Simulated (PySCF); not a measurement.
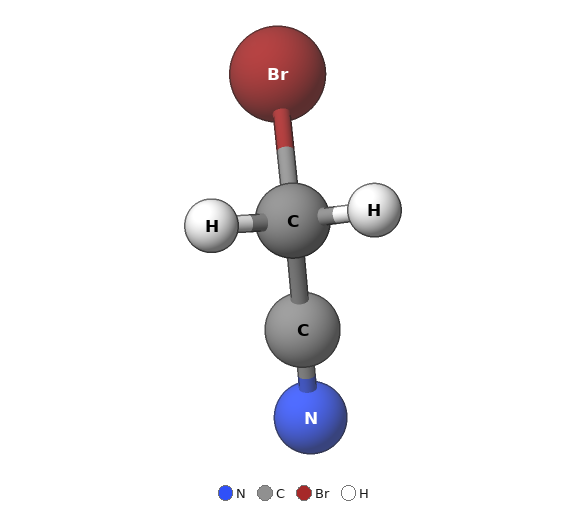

A ball-and-stick model of a molecule. Every bond is drawn as one stick, whatever its order.

The geometry was computed by an optimisation with PBE0-D3(BJ)/def2-SVP. No frequency run is at hand to confirm it as a minimum.

Describe the molecule.

The molecule is C2H2BrN. Its SMILES string is `N#CCBr`. It has no ring. Among its groups: nitrile, C–Br bond. This geometry has Cs symmetry. Coordination: 1 C linear; 1 C tetrahedral.

The PBE0-D3(BJ)/def2-SVP geometry optimisation behind this (6 atoms in its input) took 9.6 s of wall time on one thread (processor not recorded).
